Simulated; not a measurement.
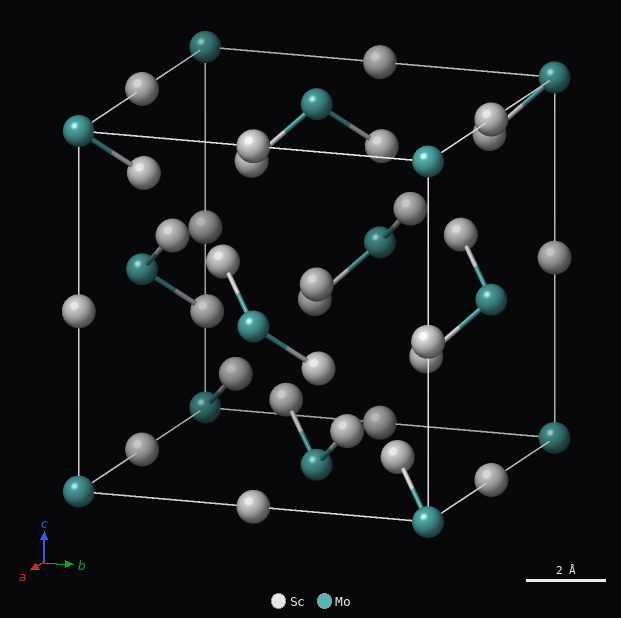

Crystal structure, ball-and-stick style, seen slightly off an axis. The lines enclose the conventional unit cell; boundary atoms appear with their images. Cell: a = 9.45 Å, b = 9.45 Å, c = 9.45 Å, α = 90.00°, β = 90.00°, γ = 90.00°.

The structure comes from a random cell made by a generator, so it need not be a real form of the compound. Earlier steps of the study, as a rule a relaxation of our own, may have changed the cell and positions, so they can lie some per cent off the listed ones. A calculation with the program used it as input.

**Give a description of the structure.**

The solid is Sc$_{5}$Mo. Space group: F-43m (No. 216). Lattice: face-centred cubic. The cell comprises 4 formula units: 20 Sc, 4 Mo. Mo is surrounded by four Sc in a tetrahedral arrangement at about 2.2 Å. Sc takes two kinds of site: 16e with one Mo at about 2.2 Å; 4b with no bonds drawn. The bonds build separate Sc4Mo groups; some Sc atoms get no bond from the drawing's distance rule.

Calculation details: DFT PBE, scalar-relativistic, plane waves, PAW; plane-wave cutoff 420 eV, k-points about 0.14 Å⁻¹ apart, Gaussian smearing of 0.1 eV, no spin polarisation.

**Metal, semiconductor or insulator?**

A metal: bands cross the Fermi level.

**Give the Bader charge of each element.**

Sc +0.28 to +0.69 e; Mo -1.80 e.

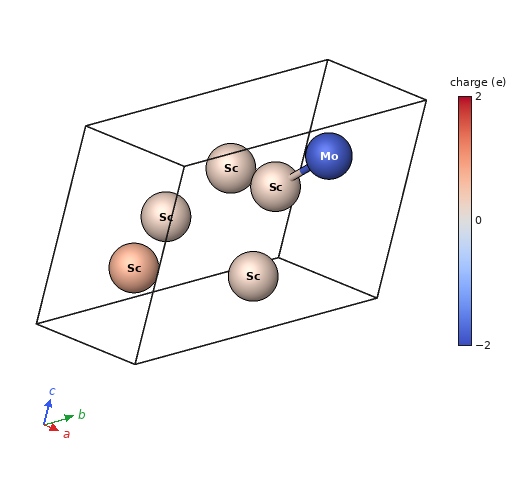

The atoms coloured by those charges. The run's cell of 6 atoms is drawn, so axes and origin can differ from the first picture.

**Is the structure in equilibrium?**

Yes. All forces vanish to within 0.01 eV/Å. The pressure is 0.0 GPa, close to zero.

The run behind this (6 atoms in its input, 3 SCF iterations) took 3.1 min of wall time on one thread of Arm Neoverse V1, with a peak memory of 0.78 GiB. The command was `dft run input.yaml --threads 1 --pin off --max-ram 2560MiB --backend cpu --events-out ev --progress --plain --runs-dir out`. The host was shared, so the time is rough. The program was a development build.
